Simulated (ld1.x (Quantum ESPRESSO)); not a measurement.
# Pseudopotential generation for O: PAW, PBEsol

Do these settings give a usable potential? It is generated, then checked for transferability, scattering, ghosts and hardness.

Program: ld1.x (Quantum ESPRESSO) 7.5. Reference atom: PBEsol, scalar-relativistic, spherical and spin-unpolarised. All values are calculated.

## Step 1: The atom and the settings

Typed settings, in words:

- element: oxygen (O, Z = 8)
- type: PAW
- frozen core: [He]
- valence charge: 6
- reference configuration: 2s1.5 2p4.5
- partial waves: 2s (bound): rcut 0.75, rcutus 0.85 bohr; 2s channel at -1.05 Ry: rcut 0.75, rcutus 0.85 bohr; 2p (bound): rcut 1.75, rcutus 2.15 bohr; 2p channel at 1.2 Ry: rcut 1.75, rcutus 2.15 bohr; 3d channel at 0.4 Ry: rcut 1.95, rcutus 2.55 bohr
- local potential: all-electron potential smoothed inside 1.20 bohr (lloc = -1)
- core correction: Bessel-smoothed model core inside 0.40 bohr
- augmentation charge: PSQ, inside the norm-conserving radii

An earlier all-electron run gives the scale for the radii.

All-electron outer shells of the reference configuration (PBEsol, scalar-relativistic, ld1.x):

| shell | level (eV) | outermost node (bohr) | outermost maximum (bohr) |
| --- | --- | --- | --- |
| 1s | -513.12 | – | 0.13 |
| 2s | -24.05 | 0.28 | 0.87 |
| 2p | -9.19 | – | 0.82 |

## Step 2: Generation

O.in

```
 &input
   title='O', zed=8., rel=1, dft='PBESOL', iswitch=3,
   config='[He] 2s1.5 2p4.5 3d-2',
   nld=3, rlderiv=2.75, eminld=-4.0, emaxld=5.0, deld=0.02
 /
 &inputp
   pseudotype=3, lpaw=.true., tm=.true., lloc=-1, rcloc=1.20,
   nlcc=.true., new_core_ps=.true., rcore=0.40,
   which_augfun='PSQ', rmatch_augfun_nc=.true.,
   file_pseudopw='O.UPF', file_wfcaegen='ae.wfc', file_wfcncgen='nc.wfc', file_beta='beta', file_chi='chi', file_wfcusgen='us.wfc'
 /
5
2S  1  0   1.50   0.00  0.75  0.85  0.0
2S  1  0   0.00  -1.05  0.75  0.85  0.0
2P  2  1   4.50   0.00  1.75  2.15  0.0
2P  2  1   0.00   1.20  1.75  2.15  0.0
3D  3  2  -2.00   0.40  1.95  2.55  0.0
 &test
   configts(1)='2s1.5 2p4.5'
 /
```

The run is started by

```sh
$ ld1.x < O.in > O.out
```

The output, O.out (without the banner and most projector matrices):

```text
     Program LD1 v.7.5

     !!!!!!!!!!!!!!!!!!! WARNING !!!!!!!!!!!!!!!!!!!!!!!
     Message from routine ld1_readin:
     US requires at least two energies per channel 3D
     !!!!!!!!!!!!!!!!!!!!!!!!!!!!!!!!!!!!!!!!!!!!!!!!!!!
     --------------------------- All-electron run ----------------------------

     O
     scalar relativistic calculation

     atomic number is  8.00
     dft =PBESOL   lsd =0 sic =0 latt =0  beta=0.20 tr2=1.0E-14
     Exchange-correlation= PBESOL
                           (   1   4  10   8   0   0   0)
     mesh =1095 r(mesh) =  99.04343 a.u. xmin = -7.00 dx = 0.01250
     1 Ry =  13.60569312 eV, c = 137.03599908

     n l     nl                  e(Ry)          e(Ha)          e(eV)
     1 0     1S 1( 2.00)       -37.7138       -18.8569      -513.1231
     2 0     2S 1( 1.50)        -1.7673        -0.8836       -24.0447
     2 1     2P 1( 4.50)        -0.6755        -0.3377        -9.1902

     final scf error:  1.4E-15 reached in  22 iterations

     Etot =    -148.952425 Ry,     -74.476213 Ha,   -2026.600991 eV

     Ekin =     148.673133 Ry,      74.336567 Ha,    2022.801024 eV
     Encl =    -354.275117 Ry,    -177.137558 Ha,   -4820.158519 eV
     Eh   =      72.599484 Ry,      36.299742 Ha,     987.766302 eV
     Exc  =     -15.949926 Ry,      -7.974963 Ha,    -217.009799 eV

     normalization and overlap integrals

     s(1S/1S) =  1.000000  <r> =   0.1999  <r2> =    0.0540  r(max) =   0.1298
     s(2S/2S) =  1.000000  <r> =   1.1415  <r2> =    1.5854  r(max) =   0.8677
     s(2P/2P) =  1.000000  <r> =   1.2614  <r2> =    2.1164  r(max) =   0.8151

     ------------------------ End of All-electron run ------------------------

     --------------------- Generating PAW atomic setup --------------------

      Generating local potential from pseudized AE potential:
      Matching radius rcloc =   1.2000

      Local pseudo, rcloc= 1.186 Estimated cut-off energy=    17.44 Ry

      Computing core charge for nlcc:

       r > 0.40 : true rho core
      Core charge pseudized with two Bessel functions
      Integrated core pseudo-charge :   1.07
      Wfc-us  2S rcutus= 0.857  Estimated cut-off energy=    60.24 Ry
      Wfc-us  2S rcutus= 0.857  Estimated cut-off energy=    61.45 Ry
      Wfc-us  2P rcutus= 2.161  Estimated cut-off energy=    17.41 Ry
      Wfc-us  2P rcutus= 2.161  Estimated cut-off energy=    35.30 Ry
      Wfc-us  3D rcutus= 2.574  Estimated cut-off energy=    15.55 Ry

     Required augmentation: PSQ   radius:    2.550000

     Q pseudized with Bessel functions
     Expected ecutrho=     403.6443 due to l1=  0   l2=  2

     Estimated PAW energy =  -40.091674 Ryd

     The PAW screened D coefficients
     1.18892     1.05821     0.00000     0.00000     0.00000
     1.05821     0.94174     0.00000     0.00000     0.00000
     0.00000     0.00000    -0.72028    -0.08807     0.00000
     0.00000     0.00000    -0.08807    -2.19640     0.00000
     0.00000     0.00000     0.00000     0.00000    -0.00184

     The PAW descreened D coefficients (US)
     0.66264     0.58572     0.00000     0.00000     0.00000
     0.58572     0.51745     0.00000     0.00000     0.00000
     0.00000     0.00000     1.98202     0.19928     0.00000
     0.00000     0.00000     0.19928    -6.45245     0.00000
     0.00000     0.00000     0.00000     0.00000     0.00878

     ------------------- End of pseudopotential generation -------------------

     [... the all-electron block is printed once more ...]


     Computing logarithmic derivative in   2.75751
     Computing logarithmic derivative in   2.75751
     Computing the partial wave expansion
     R is outside the sphere for l=    0 j= 0.00
     R is outside the sphere for l=    0 j= 0.00
     R is outside the sphere for l=    1 j= 0.00
     R is outside the sphere for l=    1 j= 0.00
     R is outside the sphere for l=    2 j= 0.00

     ---------------------- Testing the pseudopotential ----------------------

     O
     scalar relativistic calculation

     atomic number is  8.00   valence charge is  6.00
     dft = SLA  PW   PSX  PSC   lsd =0 sic =0 latt =0  beta=0.20 tr2=1.0E-14
     mesh =1095 r(mesh) =  99.04343 xmin = -7.00 dx = 0.01250

     n l     nl             e AE (Ry)        e PS (Ry)    De AE-PS (Ry)
     1 0     2S   1( 1.50)       -1.76726       -1.76727        0.00001
     2 1     2P   1( 4.50)       -0.67547       -0.67547        0.00000

     eps = 6.8E-18  iter =  4

     Etot =    -148.952425 Ry,     -74.476213 Ha,   -2026.600991 eV
     Etotps =   -40.091692 Ry,     -20.045846 Ha,    -545.475263 eV

     Ekin =      32.518900 Ry,      16.259450 Ha,     442.442174 eV
     Encl =     -83.876359 Ry,     -41.938179 Ha,   -1141.195995 eV
     Ehrt =      27.215691 Ry,      13.607845 Ha,     370.288340 eV
     Ecxc =     -15.949925 Ry,      -7.974962 Ha,    -217.009781 eV
     (Ecc =      -2.926011 Ry,      -1.463005 Ha,     -39.810402 eV)

     ---------------------- End of pseudopotential test ----------------------
```

Wall time 1 s (1 thread of Neoverse-V2, shared host). This counts the later configuration tests of the new file too.

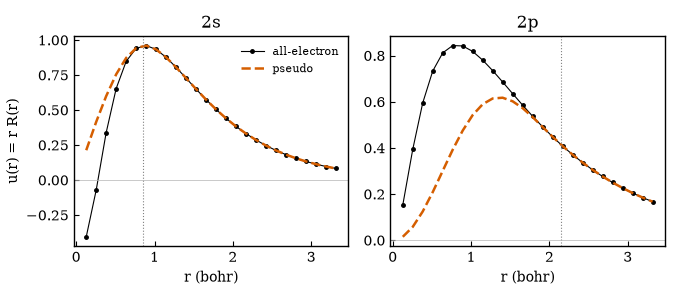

All-electron and pseudo partial waves (2s, 2p), with the matching radii dotted. The curves join 26 sampled radii.

## Step 3: Configuration tests

O.test.in

```
 &input
   title='O', zed=8., rel=1, dft='PBESOL', iswitch=2,
   config='[He] 2s1.5 2p4.5 3d-2'
 /
 &test
   file_pseudo='O.UPF', nconf=8,
   configts(1)='2s1.5 2p4.5',
   configts(2)='2s2 2p4',
   configts(3)='2s2 2p3',
   configts(4)='2s2 2p2',
   configts(5)='2s1 2p4',
   configts(6)='2s2 2p1',
   configts(7)='2s2 2p3.5',
   configts(8)='2s2 2p4.3'
 /
```

The run is started by

```sh
$ ld1.x < O.test.in > O.test.out
```

O.test.out, the pseudopotential blocks, each with the warnings that came before it:

```text
     ---------------------- Testing the pseudopotential ----------------------

     O
     scalar relativistic calculation

     atomic number is  8.00   valence charge is  6.00
     dft =SLA  PW   PSX  PSC   lsd =0 sic =0 latt =0  beta=0.20 tr2=1.0E-14
     mesh =1095 r(mesh) =  99.04343 xmin = -7.00 dx = 0.01250

     n l     nl             e AE (Ry)        e PS (Ry)    De AE-PS (Ry)
     1 0     2S   1( 1.50)       -1.76726       -1.76727        0.00001
     2 1     2P   1( 4.50)       -0.67547       -0.67547        0.00000

     eps = 4.9E-18  iter =  4

     Etot =    -148.952425 Ry,     -74.476213 Ha,   -2026.600989 eV
     Etotps =   -40.091692 Ry,     -20.045846 Ha,    -545.475263 eV

     Ekin =      32.518900 Ry,      16.259450 Ha,     442.442174 eV
     Encl =     -83.876359 Ry,     -41.938179 Ha,   -1141.195996 eV
     Ehrt =      27.215691 Ry,      13.607845 Ha,     370.288340 eV
     Ecxc =     -15.949925 Ry,      -7.974962 Ha,    -217.009781 eV
     (Ecc =      -2.926011 Ry,      -1.463005 Ha,     -39.810402 eV)

     ---------------------- End of pseudopotential test ----------------------

     ---------------------- Testing the pseudopotential ----------------------

     O
     [...]
     n l     nl             e AE (Ry)        e PS (Ry)    De AE-PS (Ry)
     1 0     2S   1( 2.00)       -1.74989       -1.74998        0.00009
     2 1     2P   1( 4.00)       -0.65958       -0.65926       -0.00032

     eps = 7.4E-16  iter =  9

     Etot =    -149.497955 Ry,     -74.748978 Ha,   -2034.023303 eV
     Etotps =   -40.637307 Ry,     -20.318653 Ha,    -552.898727 eV
     dEtot_ae =      -0.545530 Ry
     dEtot_ps =      -0.545615 Ry,   Delta E=       0.000085 Ry

     [...]
     ---------------------- End of pseudopotential test ----------------------

     ---------------------- Testing the pseudopotential ----------------------

     O
     [...]
     n l     nl             e AE (Ry)        e PS (Ry)    De AE-PS (Ry)
     1 0     2S   1( 2.00)       -2.90197       -2.89980       -0.00217
     2 1     2P   1( 3.00)       -1.79058       -1.78808       -0.00250

     eps = 3.4E-15  iter = 12

     Etot =    -148.295550 Ry,     -74.147775 Ha,   -2017.663744 eV
     Etotps =   -39.437715 Ry,     -19.718858 Ha,    -536.577449 eV
     dEtot_ae =       0.656875 Ry
     dEtot_ps =       0.653977 Ry,   Delta E=       0.002898 Ry

     [...]
     ---------------------- End of pseudopotential test ----------------------

     Warning: n=2, l=1 expected 0 nodes, found 1
     ---------------------- Testing the pseudopotential ----------------------

     O
     [...]
     n l     nl             e AE (Ry)        e PS (Ry)    De AE-PS (Ry)
     1 0     2S   1( 2.00)       -4.27257       -4.28172        0.00915  !
     2 1     2P   1( 2.00)       -3.16857       -3.17767        0.00910  !

     eps = 3.1E-15  iter = 22

     Etot =    -145.834981 Ry,     -72.917491 Ha,   -1984.186004 eV
     Etotps =   -36.974065 Ry,     -18.487032 Ha,    -503.057776 eV
     dEtot_ae =       3.117444 Ry
     dEtot_ps =       3.117628 Ry,   Delta E=      -0.000184 Ry

     [...]
     ---------------------- End of pseudopotential test ----------------------

     ---------------------- Testing the pseudopotential ----------------------

     O
     [...]
     n l     nl             e AE (Ry)        e PS (Ry)    De AE-PS (Ry)
     1 0     2S   1( 1.00)       -2.91279       -2.90840       -0.00439
     2 1     2P   1( 4.00)       -1.79903       -1.79529       -0.00374

     eps = 9.0E-15  iter = 11

     Etot =    -147.182954 Ry,     -73.591477 Ha,   -2002.526110 eV
     Etotps =   -38.325423 Ry,     -19.162712 Ha,    -521.443950 eV
     dEtot_ae =       1.769471 Ry
     dEtot_ps =       1.766269 Ry,   Delta E=       0.003202 Ry

     [...]
     ---------------------- End of pseudopotential test ----------------------

     BEWARE! Errors in PS-KS equations
     ---------------------- Testing the pseudopotential ----------------------

     O
     [...]
     n l     nl             e AE (Ry)        e PS (Ry)    De AE-PS (Ry)
     1 0     2S   1( 2.00)       -5.82339       -7.53080        1.70741  !
     2 1     2P   1( 1.00)       -4.75965       -4.75965        0.00000

     eps = 3.0E-15  iter =  9

     Etot =    -141.887600 Ry,     -70.943800 Ha,   -1930.479141 eV
     Etotps =   -32.150999 Ry,     -16.075499 Ha,    -437.436626 eV
     dEtot_ae =       7.064825 Ry
     dEtot_ps =       7.940693 Ry,   Delta E=      -0.875868 Ry

     [...]
     ---------------------- End of pseudopotential test ----------------------

     ---------------------- Testing the pseudopotential ----------------------

     O
     [...]
     n l     nl             e AE (Ry)        e PS (Ry)    De AE-PS (Ry)
     1 0     2S   1( 2.00)       -2.29511       -2.29208       -0.00303
     2 1     2P   1( 3.50)       -1.19118       -1.18752       -0.00366

     eps = 3.0E-15  iter = 11

     Etot =    -149.038299 Ry,     -74.519149 Ha,   -2027.769359 eV
     Etotps =   -40.178756 Ry,     -20.089378 Ha,    -546.659827 eV
     dEtot_ae =      -0.085874 Ry
     dEtot_ps =      -0.087064 Ry,   Delta E=       0.001190 Ry

     [...]
     ---------------------- End of pseudopotential test ----------------------

     ---------------------- Testing the pseudopotential ----------------------

     O
     [...]
     n l     nl             e AE (Ry)        e PS (Ry)    De AE-PS (Ry)
     1 0     2S   1( 2.00)       -1.45769       -1.46047        0.00278
     2 1     2P   1( 4.30)       -0.37777       -0.38041        0.00264

     eps = 1.5E-15  iter = 10

     Etot =    -149.652787 Ry,     -74.826394 Ha,   -2036.129901 eV
     Etotps =   -40.792508 Ry,     -20.396254 Ha,    -555.010339 eV
     dEtot_ae =      -0.700362 Ry
     dEtot_ps =      -0.700815 Ry,   Delta E=       0.000453 Ry

     [...]
     ---------------------- End of pseudopotential test ----------------------
```

1 test gave no usable energy difference (2s2 2p1).

Energies count from the reference configuration 2s1.5 2p4.5; the error is all-electron less pseudo. A star marks tests that logged a warning.

```tsv
valence configuration	charge	ΔE all-electron (eV)	error AE − PS (meV)
2s2 2p4	0	-7.422	+1.2
2s2 2p3	+1	8.937	+39
2s2 2p2 *	+2	42.415	-2.5
2s1 2p4	+1	24.075	+44
2s2 2p3.5	+0.5	-1.168	+16
2s2 2p4.3	-0.3	-9.529	+6.2
```

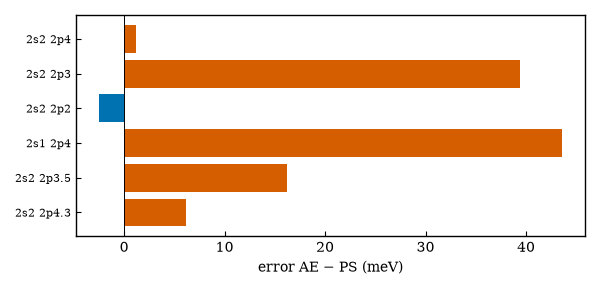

Error of the potential in each test configuration.

## Step 4: Does it scatter like the atom?

Taken from the files of the generation run. The phase is arctan(r·u′/u) with u = r·R, unwrapped, with energies in Ry. A pole is an energy at which the radial function vanishes at the test radius. The pseudo phase is shifted by a multiple of π to meet the all-electron one at the reference energy. Levels narrower than the energy grid can be missing from the poles. Left out: p, where the overlap operator is not positive , so their phases aren't trusted. The last column is the largest difference on the grid between −1 and +1 Ry.

| channel | radius (bohr) | reference (Ry) | poles AE | poles PS | window around the reference with phases within 0.05 rad (Ry) | largest difference near zero (rad) |
| --- | --- | --- | --- | --- | --- | --- |
| s | 2.76 | -1.77 | -1.70, 3.13 | -1.70, 3.13 | the whole range | 0.001 |
| d | 2.76 | 0.40 | 2.94 | 2.60, 3.05 | below 2.6 | 0.000 |

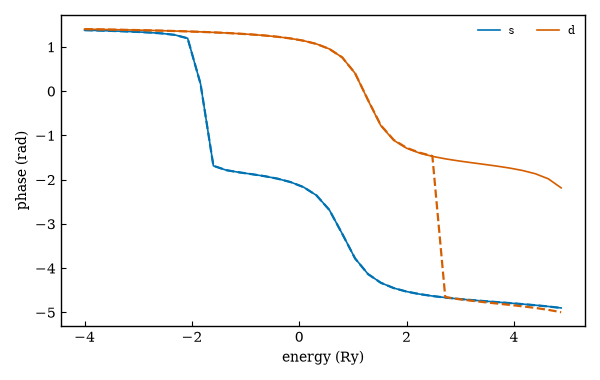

Phases by channel: all-electron solid, pseudo dashed.

## Step 5: Cutoff and ghost test in a Bessel basis

A separate test, outside the generator: the pseudo-atom's Hamiltonian at the reference potential is diagonalised in spherical Bessel functions j_l(qr) that vanish at 20 bohr, with q² up to the cutoff.

No cutoffs are read. The overlap operator is not positive in p (lowest eigenvalue -0.224), so the test is not defined there. The ghost test is not conclusive.

## Step 6: Results

| quantity | value |
| --- | --- |
| cutoffs | not determined |
| bound ghosts | not determined |
| largest test error (AE − PS) | +44 meV, for 2s1 2p4 (1 test unsolved) |
| largest phase difference near zero energy, channels read | 0.001 rad |
| lowest eigenvalue of the overlap (Bessel basis) | -0.224 (p) |
| density cutoff estimated by the generator | 404 Ry |

The overlap operator is not positive definite in p, so a plane-wave run would break down once the basis is large enough. The worst unpolarised test, 2s1 2p4, is off by 44 meV on 24.1 eV; by total energies transferability rates as fair where solved. Of the tests 1 gave no usable energy difference, which is a warning in itself. No cutoffs are read. Ghosts could not be judged. Near zero energy the phases of the channels with partial waves that could be evaluated agree within 0.001 rad. These are tests on the free atom; a crystal test is still owed.
